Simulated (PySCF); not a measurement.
**Single-point calculation, with input and output: NH₃O**

System: NH₃O (hydroxylamine), multiplicity 3.
Method: HF/STO-3G, UHF (PySCF 2.14.0).

The geometry is that of the parent species in another charge or spin state. The geometry comes from this level: PBE0-D4/def2-TZVP.

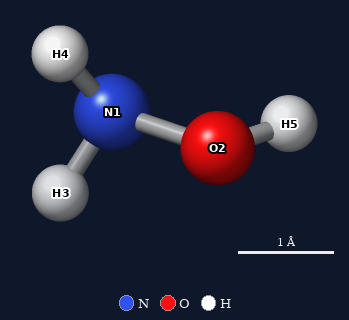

*The input geometry (ball-and-stick view, seen at a tilt; atoms are numbered from 1 in the order of the input).*

Bond lengths as drawn: H–N 1.02 Å, H–O 0.96 Å and N–O 1.42 Å.

**Results in brief**

```csv
quantity,value
outcome,converged
total energy,−128.940080 hartree
basis functions,13
⟨S²⟩,2.013
dipole moment,1.68 D
hardware,"1 thread of Arm Neoverse V2, 24 GiB of memory available, shared host"
wall time,0.52 s
peak memory,0.098 GiB
```

**Input (calc.py)**
```python
from pyscf import gto, scf

mol = gto.M(
    atom='''
N   -0.165120  -0.361290  -0.321170
O    0.364460   0.666040   0.508060
H   -0.162690  -1.190020   0.266770
H   -1.141650  -0.109840  -0.446210
H    1.105010   0.995100  -0.007440
''',
    spin=2,
    max_memory=1860,
    verbose=3,
    basis='sto-3g',
)

myscf = scf.UHF(mol)
myscf.conv_tol = 1e-10
myscf.kernel()
if not myscf.converged:
    myscf = myscf.newton().run(myscf.mo_coeff, myscf.mo_occ)

energy = myscf.e_tot
print('E(%s) = %.9f' % ('HF', energy))
```

Launched with:
```bash
OMP_NUM_THREADS=1 python calc.py
```

**Log**
```
WARN: HOMO 0.284710545120628 >= LUMO -0.236590144975254

converged SCF energy = -128.940079792744  <S^2> = 2.0127804  2S+1 = 3.0085082
E(HF) = -128.940079793
```
